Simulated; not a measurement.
**AlSnNH$_{5}$OF: molecular dynamics (part 1 of 3)**

- system: AlSnNH$_{5}$OF
- method: RKS PBE-D4/def2-SVP

It belongs to a series of runs on one base structure; here: dynamics from the start. Figures and captions count atoms from 1; the log counts them from 0 in places.

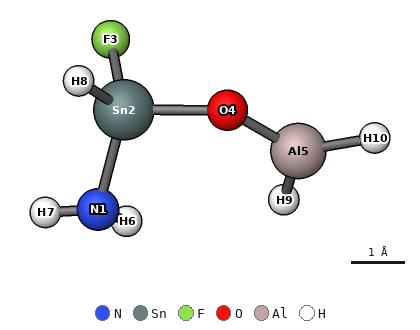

Figure 1. The structure as given in the input (ball-and-stick view, seen at a tilt; atoms are numbered from 1 in the order of the input). Sticks mark near contacts. Bond lengths as drawn: Al–H 1.59 to 1.60 Å, Al–O 1.72 Å, F–Sn 1.97 Å, H–N 1.03 Å, H–Sn 1.72 Å, N–Sn 2.05 Å and O–Sn 1.98 Å.

Key numbers

- outcome: finished
- mean temperature over the second half: 141 K
- trajectory: 150 steps, 37.5 fs
- ensemble: nve
- temperature in the input: 300.0 K
- time step: 0.25 fs
- potential energy (last step): −18748.0864 eV
- mean-field energy (last step): −18747.8668 eV
- largest force (length of the vector) (last step): 1.973 eV/Å
- hardware: 2 threads of Arm Neoverse N1, 16 GiB of memory available, shared host
- wall time: 6 min (CPU time 12 min)
- peak memory: 0.15 GiB

Remarks

So short a trajectory is not equilibrated.

Input
```yaml
crystal:
  periodic: [false, false, false]
  atoms:
    - { symbol: "N", position_ang: [-1.722736, -0.403415, 0.682645] }
    - { symbol: Sn, position_ang: [0.021971, -1.312299, 0.107892] }
    - { symbol: F, position_ang: [1.227414, -1.56111, 1.643623] }
    - { symbol: O, position_ang: [0.97292, -0.019557, -1.057376] }
    - { symbol: Al, position_ang: [1.123135, 1.697451, -1.065165] }
    - { symbol: H, position_ang: [-1.508409, 0.480456, 1.167505] }
    - { symbol: H, position_ang: [-2.243824, -0.987284, 1.352162] }
    - { symbol: H, position_ang: [-0.158577, -2.829372, -0.67475] }
    - { symbol: H, position_ang: [0.392155, 2.538154, 0.08696] }
    - { symbol: H, position_ang: [1.979251, 2.345975, -2.240596] }
basis:
  gaussian: { orbitals: def2-SVP }
hamiltonian:
  xc: pbe
  dispersion: d4
md:
  timestep: 0.25
  n_steps: 150
  ensemble: nve
  temperature: 300.0
  initial_velocities: maxwell_boltzmann
  seed: 804074
scf:
  lower_state_search: "off"
```

Command:
```bash
dft run input.yaml --threads 2 --pin off --max-ram 3072MiB --backend cpu --events-out ev --progress --plain --runs-dir out
```

The program's output
```
Engine: dft, aarch64-unknown-linux-gnu
Functional definition: PBE
  parameter kappa = 0.804
  parameter beta = 0.06672455060314922
  exchange = pbe_x(kappa = kappa, mu = beta*pi^2/3)
  correlation = pbe_c(beta = beta)
these checks for a lower state are left out or cut short: stability, starts, cluster_reference, orbital_swaps, neighbouring_geometries, increment
1237 factors; their error is unknown
mean field evaluation 1: about -18731.0527 eV, gradient 9.3e1 eV
mean field evaluation 2: about -18600.8310 eV, gradient 2.2e2 eV
mean field evaluation 4: about -18746.3925 eV, gradient 3.1e1 eV
mean field evaluation 8: about -18748.0909 eV, gradient 1.3e-1 eV
mean field evaluation 16: about -18748.0442 eV, gradient 1.3e-4 eV
mean field -18748.04416444 eV, -688.9779151622 hartree, gradient 2.4e-6 eV, S^2 0.000000; 0 other end points of the search recorded, 0 dependent functions left out
the calculation of the forces begins
reference -18748.04421528 eV, -688.9779170306 hartree; 32, 32 occupied and 79, 79 virtual orbitals, 1237 factors
md step     0: t =     0.00 fs  T =   300.0 K  F+E_penalty+E_count = -18748.25974312 eV  E_kin = 0.310224 eV  conserved = -18747.94951913 eV  (18 SCF iters)
these checks for a lower state are left out or cut short: stability, starts, cluster_reference, orbital_swaps, neighbouring_geometries, increment
1237 factors; their error is unknown
mean field -18748.04309753 eV, -688.9778759543 hartree, gradient 2.5e-6 eV, S^2 0.000000; 0 other end points of the search recorded, 0 dependent functions left out
the calculation of the forces begins
reference -18748.04314838 eV, -688.9778778230 hartree; 32, 32 occupied and 79, 79 virtual orbitals, 1237 factors
md step     1: t =     0.25 fs  T =   299.1 K  F+E_penalty+E_count = -18748.25876276 eV  E_kin = 0.309244 eV  conserved = -18747.94951883 eV  (23 SCF iters)
[... from here on the SCF iterations and repeated set-up lines of each step are left out, up to the last step ...]
md step     2: t =     0.50 fs  T =   296.3 K  F+E_penalty+E_count = -18748.25592449 eV  E_kin = 0.306411 eV  conserved = -18747.94951350 eV  (23 SCF iters)
md step     3: t =     0.75 fs  T =   291.9 K  F+E_penalty+E_count = -18748.25132250 eV  E_kin = 0.301819 eV  conserved = -18747.94950346 eV  (23 SCF iters)
md step     4: t =     1.00 fs  T =   285.9 K  F+E_penalty+E_count = -18748.24512609 eV  E_kin = 0.295637 eV  conserved = -18747.94948926 eV  (23 SCF iters)
md step     5: t =     1.25 fs  T =   278.6 K  F+E_penalty+E_count = -18748.23756993 eV  E_kin = 0.288098 eV  conserved = -18747.94947183 eV  (23 SCF iters)
md step     6: t =     1.50 fs  T =   270.3 K  F+E_penalty+E_count = -18748.22894002 eV  E_kin = 0.279488 eV  conserved = -18747.94945217 eV  (23 SCF iters)
md step     7: t =     1.75 fs  T =   261.2 K  F+E_penalty+E_count = -18748.21955747 eV  E_kin = 0.270126 eV  conserved = -18747.94943150 eV  (23 SCF iters)
md step     8: t =     2.00 fs  T =   251.8 K  F+E_penalty+E_count = -18748.20976001 eV  E_kin = 0.260349 eV  conserved = -18747.94941059 eV  (22 SCF iters)
md step     9: t =     2.25 fs  T =   242.2 K  F+E_penalty+E_count = -18748.19988525 eV  E_kin = 0.250494 eV  conserved = -18747.94939085 eV  (22 SCF iters)
md step    10: t =     2.50 fs  T =   232.9 K  F+E_penalty+E_count = -18748.19025290 eV  E_kin = 0.240880 eV  conserved = -18747.94937302 eV  (22 SCF iters)
md step    11: t =     2.75 fs  T =   224.2 K  F+E_penalty+E_count = -18748.18115112 eV  E_kin = 0.231793 eV  conserved = -18747.94935786 eV  (22 SCF iters)
md step    12: t =     3.00 fs  T =   216.1 K  F+E_penalty+E_count = -18748.17282532 eV  E_kin = 0.223479 eV  conserved = -18747.94934611 eV  (22 SCF iters)
md step    13: t =     3.25 fs  T =   209.0 K  F+E_penalty+E_count = -18748.16546936 eV  E_kin = 0.216132 eV  conserved = -18747.94933749 eV  (23 SCF iters)
md step    14: t =     3.50 fs  T =   203.0 K  F+E_penalty+E_count = -18748.15922301 eV  E_kin = 0.209891 eV  conserved = -18747.94933231 eV  (15 SCF iters)
md step    15: t =     3.75 fs  T =   198.1 K  F+E_penalty+E_count = -18748.15417032 eV  E_kin = 0.204840 eV  conserved = -18747.94933048 eV  (15 SCF iters)
md step    16: t =     4.00 fs  T =   194.4 K  F+E_penalty+E_count = -18748.15034220 eV  E_kin = 0.201011 eV  conserved = -18747.94933164 eV  (14 SCF iters)
md step    17: t =     4.25 fs  T =   191.8 K  F+E_penalty+E_count = -18748.14772153 eV  E_kin = 0.198386 eV  conserved = -18747.94933537 eV  (15 SCF iters)
md step    18: t =     4.50 fs  T =   190.4 K  F+E_penalty+E_count = -18748.14625009 eV  E_kin = 0.196909 eV  conserved = -18747.94934110 eV  (15 SCF iters)
md step    19: t =     4.75 fs  T =   190.0 K  F+E_penalty+E_count = -18748.14583685 eV  E_kin = 0.196488 eV  conserved = -18747.94934839 eV  (15 SCF iters)
md step    20: t =     5.00 fs  T =   190.5 K  F+E_penalty+E_count = -18748.14636617 eV  E_kin = 0.197010 eV  conserved = -18747.94935665 eV  (23 SCF iters)
md step    21: t =     5.25 fs  T =   191.8 K  F+E_penalty+E_count = -18748.14770600 eV  E_kin = 0.198341 eV  conserved = -18747.94936541 eV  (23 SCF iters)
md step    22: t =     5.50 fs  T =   193.7 K  F+E_penalty+E_count = -18748.14971486 eV  E_kin = 0.200340 eV  conserved = -18747.94937445 eV  (23 SCF iters)
md step    23: t =     5.75 fs  T =   196.2 K  F+E_penalty+E_count = -18748.15224623 eV  E_kin = 0.202863 eV  conserved = -18747.94938322 eV  (23 SCF iters)
md step    24: t =     6.00 fs  T =   199.0 K  F+E_penalty+E_count = -18748.15515294 eV  E_kin = 0.205761 eV  conserved = -18747.94939223 eV  (23 SCF iters)
md step    25: t =     6.25 fs  T =   202.0 K  F+E_penalty+E_count = -18748.15828639 eV  E_kin = 0.208885 eV  conserved = -18747.94940128 eV  (23 SCF iters)
md step    26: t =     6.50 fs  T =   205.1 K  F+E_penalty+E_count = -18748.16149689 eV  E_kin = 0.212087 eV  conserved = -18747.94941033 eV  (23 SCF iters)
md step    27: t =     6.75 fs  T =   208.1 K  F+E_penalty+E_count = -18748.16463217 eV  E_kin = 0.215213 eV  conserved = -18747.94941943 eV  (23 SCF iters)
md step    28: t =     7.00 fs  T =   210.9 K  F+E_penalty+E_count = -18748.16753659 eV  E_kin = 0.218107 eV  conserved = -18747.94942911 eV  (23 SCF iters)
md step    29: t =     7.25 fs  T =   213.3 K  F+E_penalty+E_count = -18748.17004934 eV  E_kin = 0.220611 eV  conserved = -18747.94943859 eV  (23 SCF iters)
md step    30: t =     7.50 fs  T =   215.2 K  F+E_penalty+E_count = -18748.17200856 eV  E_kin = 0.222561 eV  conserved = -18747.94944790 eV  (23 SCF iters)
md step    31: t =     7.75 fs  T =   216.4 K  F+E_penalty+E_count = -18748.17325465 eV  E_kin = 0.223798 eV  conserved = -18747.94945660 eV  (23 SCF iters)
md step    32: t =     8.00 fs  T =   216.8 K  F+E_penalty+E_count = -18748.17363767 eV  E_kin = 0.224173 eV  conserved = -18747.94946417 eV  (23 SCF iters)
md step    33: t =     8.25 fs  T =   216.2 K  F+E_penalty+E_count = -18748.17302639 eV  E_kin = 0.223556 eV  conserved = -18747.94946990 eV  (22 SCF iters)
md step    34: t =     8.50 fs  T =   214.5 K  F+E_penalty+E_count = -18748.17131887 eV  E_kin = 0.221846 eV  conserved = -18747.94947320 eV  (22 SCF iters)
md step    35: t =     8.75 fs  T =   211.8 K  F+E_penalty+E_count = -18748.16845254 eV  E_kin = 0.218979 eV  conserved = -18747.94947351 eV  (22 SCF iters)
md step    36: t =     9.00 fs  T =   207.9 K  F+E_penalty+E_count = -18748.16441299 eV  E_kin = 0.214943 eV  conserved = -18747.94947038 eV  (22 SCF iters)
md step    37: t =     9.25 fs  T =   202.9 K  F+E_penalty+E_count = -18748.15924042 eV  E_kin = 0.209777 eV  conserved = -18747.94946382 eV  (22 SCF iters)
md step    38: t =     9.50 fs  T =   196.9 K  F+E_penalty+E_count = -18748.15303169 eV  E_kin = 0.203578 eV  conserved = -18747.94945385 eV  (21 SCF iters)
md step    39: t =     9.75 fs  T =   190.0 K  F+E_penalty+E_count = -18748.14593877 eV  E_kin = 0.196498 eV  conserved = -18747.94944074 eV  (21 SCF iters)
md step    40: t =    10.00 fs  T =   182.5 K  F+E_penalty+E_count = -18748.13816301 eV  E_kin = 0.188738 eV  conserved = -18747.94942537 eV  (21 SCF iters)
md step    41: t =    10.25 fs  T =   174.6 K  F+E_penalty+E_count = -18748.12994428 eV  E_kin = 0.180536 eV  conserved = -18747.94940846 eV  (21 SCF iters)
md step    42: t =    10.50 fs  T =   166.5 K  F+E_penalty+E_count = -18748.12154798 eV  E_kin = 0.172157 eV  conserved = -18747.94939099 eV  (22 SCF iters)
md step    43: t =    10.75 fs  T =   158.5 K  F+E_penalty+E_count = -18748.11324968 eV  E_kin = 0.163875 eV  conserved = -18747.94937422 eV  (22 SCF iters)
md step    44: t =    11.00 fs  T =   150.8 K  F+E_penalty+E_count = -18748.10531782 eV  E_kin = 0.155959 eV  conserved = -18747.94935863 eV  (22 SCF iters)
md step    45: t =    11.25 fs  T =   143.8 K  F+E_penalty+E_count = -18748.09799953 eV  E_kin = 0.148654 eV  conserved = -18747.94934531 eV  (22 SCF iters)
md step    46: t =    11.50 fs  T =   137.5 K  F+E_penalty+E_count = -18748.09150610 eV  E_kin = 0.142171 eV  conserved = -18747.94933492 eV  (15 SCF iters)
md step    47: t =    11.75 fs  T =   132.2 K  F+E_penalty+E_count = -18748.08600291 eV  E_kin = 0.136675 eV  conserved = -18747.94932781 eV  (15 SCF iters)
md step    48: t =    12.00 fs  T =   127.9 K  F+E_penalty+E_count = -18748.08160362 eV  E_kin = 0.132279 eV  conserved = -18747.94932452 eV  (15 SCF iters)
md step    49: t =    12.25 fs  T =   124.8 K  F+E_penalty+E_count = -18748.07836664 eV  E_kin = 0.129043 eV  conserved = -18747.94932405 eV  (15 SCF iters)
md step    50: t =    12.50 fs  T =   122.8 K  F+E_penalty+E_count = -18748.07630009 eV  E_kin = 0.126974 eV  conserved = -18747.94932642 eV  (15 SCF iters)
md step    51: t =    12.75 fs  T =   121.9 K  F+E_penalty+E_count = -18748.07536629 eV  E_kin = 0.126035 eV  conserved = -18747.94933106 eV  (14 SCF iters)
md step    52: t =    13.00 fs  T =   122.0 K  F+E_penalty+E_count = -18748.07549126 eV  E_kin = 0.126154 eV  conserved = -18747.94933729 eV  (14 SCF iters)
md step    53: t =    13.25 fs  T =   123.0 K  F+E_penalty+E_count = -18748.07657552 eV  E_kin = 0.127231 eV  conserved = -18747.94934440 eV  (14 SCF iters)
md step    54: t =    13.50 fs  T =   124.9 K  F+E_penalty+E_count = -18748.07850542 eV  E_kin = 0.129154 eV  conserved = -18747.94935171 eV  (15 SCF iters)
md step    55: t =    13.75 fs  T =   127.5 K  F+E_penalty+E_count = -18748.08116399 eV  E_kin = 0.131805 eV  conserved = -18747.94935865 eV  (15 SCF iters)
md step    56: t =    14.00 fs  T =   130.6 K  F+E_penalty+E_count = -18748.08443980 eV  E_kin = 0.135075 eV  conserved = -18747.94936453 eV  (15 SCF iters)
md step    57: t =    14.25 fs  T =   134.3 K  F+E_penalty+E_count = -18748.08823496 eV  E_kin = 0.138865 eV  conserved = -18747.94936963 eV  (15 SCF iters)
md step    58: t =    14.50 fs  T =   138.4 K  F+E_penalty+E_count = -18748.09246746 eV  E_kin = 0.143094 eV  conserved = -18747.94937368 eV  (22 SCF iters)
md step    59: t =    14.75 fs  T =   142.8 K  F+E_penalty+E_count = -18748.09707294 eV  E_kin = 0.147696 eV  conserved = -18747.94937675 eV  (22 SCF iters)
md step    60: t =    15.00 fs  T =   147.6 K  F+E_penalty+E_count = -18748.10200226 eV  E_kin = 0.152623 eV  conserved = -18747.94937930 eV  (22 SCF iters)
md step    61: t =    15.25 fs  T =   152.6 K  F+E_penalty+E_count = -18748.10721568 eV  E_kin = 0.157834 eV  conserved = -18747.94938149 eV  (22 SCF iters)
md step    62: t =    15.50 fs  T =   157.9 K  F+E_penalty+E_count = -18748.11267658 eV  E_kin = 0.163292 eV  conserved = -18747.94938439 eV  (22 SCF iters)
md step    63: t =    15.75 fs  T =   163.4 K  F+E_penalty+E_count = -18748.11834099 eV  E_kin = 0.168953 eV  conserved = -18747.94938835 eV  (22 SCF iters)
md step    64: t =    16.00 fs  T =   169.0 K  F+E_penalty+E_count = -18748.12414931 eV  E_kin = 0.174755 eV  conserved = -18747.94939388 eV  (22 SCF iters)
md step    65: t =    16.25 fs  T =   174.7 K  F+E_penalty+E_count = -18748.13001795 eV  E_kin = 0.180617 eV  conserved = -18747.94940136 eV  (22 SCF iters)
md step    66: t =    16.50 fs  T =   180.3 K  F+E_penalty+E_count = -18748.13583334 eV  E_kin = 0.186422 eV  conserved = -18747.94941103 eV  (22 SCF iters)
md step    67: t =    16.75 fs  T =   185.7 K  F+E_penalty+E_count = -18748.14144928 eV  E_kin = 0.192027 eV  conserved = -18747.94942265 eV  (22 SCF iters)
md step    68: t =    17.00 fs  T =   190.8 K  F+E_penalty+E_count = -18748.14668905 eV  E_kin = 0.197253 eV  conserved = -18747.94943591 eV  (22 SCF iters)
md step    69: t =    17.25 fs  T =   195.2 K  F+E_penalty+E_count = -18748.15135155 eV  E_kin = 0.201901 eV  conserved = -18747.94945005 eV  (22 SCF iters)
md step    70: t =    17.50 fs  T =   199.0 K  F+E_penalty+E_count = -18748.15522259 eV  E_kin = 0.205758 eV  conserved = -18747.94946421 eV  (22 SCF iters)
md step    71: t =    17.75 fs  T =   201.7 K  F+E_penalty+E_count = -18748.15808931 eV  E_kin = 0.208612 eV  conserved = -18747.94947709 eV  (22 SCF iters)
md step    72: t =    18.00 fs  T =   203.3 K  F+E_penalty+E_count = -18748.15975817 eV  E_kin = 0.210270 eV  conserved = -18747.94948776 eV  (22 SCF iters)
md step    73: t =    18.25 fs  T =   203.6 K  F+E_penalty+E_count = -18748.16007249 eV  E_kin = 0.210577 eV  conserved = -18747.94949501 eV  (22 SCF iters)
md step    74: t =    18.50 fs  T =   202.5 K  F+E_penalty+E_count = -18748.15893035 eV  E_kin = 0.209432 eV  conserved = -18747.94949792 eV  (22 SCF iters)
md step    75: t =    18.75 fs  T =   200.0 K  F+E_penalty+E_count = -18748.15629893 eV  E_kin = 0.206803 eV  conserved = -18747.94949578 eV  (22 SCF iters)
md step    76: t =    19.00 fs  T =   196.1 K  F+E_penalty+E_count = -18748.15222501 eV  E_kin = 0.202737 eV  conserved = -18747.94948828 eV  (22 SCF iters)
md step    77: t =    19.25 fs  T =   190.9 K  F+E_penalty+E_count = -18748.14683958 eV  E_kin = 0.197364 eV  conserved = -18747.94947569 eV  (22 SCF iters)
md step    78: t =    19.50 fs  T =   184.6 K  F+E_penalty+E_count = -18748.14035526 eV  E_kin = 0.190897 eV  conserved = -18747.94945828 eV  (22 SCF iters)
md step    79: t =    19.75 fs  T =   177.6 K  F+E_penalty+E_count = -18748.13305843 eV  E_kin = 0.183621 eV  conserved = -18747.94943711 eV  (22 SCF iters)
md step    80: t =    20.00 fs  T =   170.1 K  F+E_penalty+E_count = -18748.12529336 eV  E_kin = 0.175880 eV  conserved = -18747.94941347 eV  (22 SCF iters)
md step    81: t =    20.25 fs  T =   162.5 K  F+E_penalty+E_count = -18748.11744177 eV  E_kin = 0.168053 eV  conserved = -18747.94938896 eV  (22 SCF iters)
md step    82: t =    20.50 fs  T =   155.2 K  F+E_penalty+E_count = -18748.10989773 eV  E_kin = 0.160533 eV  conserved = -18747.94936504 eV  (22 SCF iters)
md step    83: t =    20.75 fs  T =   148.6 K  F+E_penalty+E_count = -18748.10304190 eV  E_kin = 0.153698 eV  conserved = -18747.94934371 eV  (22 SCF iters)
md step    84: t =    21.00 fs  T =   143.0 K  F+E_penalty+E_count = -18748.09721418 eV  E_kin = 0.147888 eV  conserved = -18747.94932645 eV  (22 SCF iters)
md step    85: t =    21.25 fs  T =   138.7 K  F+E_penalty+E_count = -18748.09269087 eV  E_kin = 0.143376 eV  conserved = -18747.94931477 eV  (15 SCF iters)
md step    86: t =    21.50 fs  T =   135.7 K  F+E_penalty+E_count = -18748.08966420 eV  E_kin = 0.140356 eV  conserved = -18747.94930865 eV  (14 SCF iters)
```
